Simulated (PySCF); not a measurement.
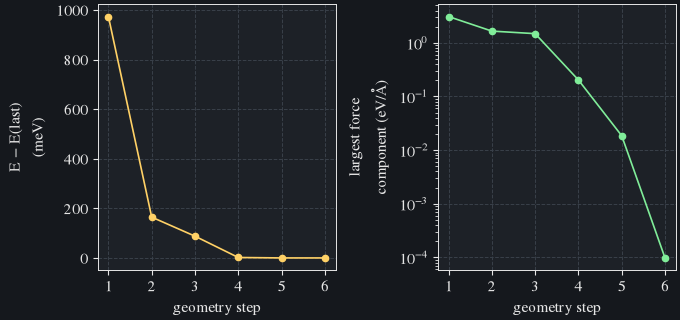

History of a geometry optimisation. The run: CmF2 molecule (charge +1), multiplicity 6, by UKS-based PBE, Cm Stuttgart RSC 1997 with ECP60, F def2-SVP; non-relativistic Hamiltonian with scalar-relativistic core potentials; density fitting (PySCF). The start has point group D∞h, which is kept. A held symmetry can leave a saddle point.

The optimisation met its thresholds at geometry 6, counting the start as the first. The energy fell by about 970 meV from the first step to the last. The largest force component goes from about 3.1 eV/Å at the start to 10⁻⁴ eV/Å at the end.

Timing: the PySCF run behind this (3 atoms in its input) took 69 s on 4 threads (processor not recorded).
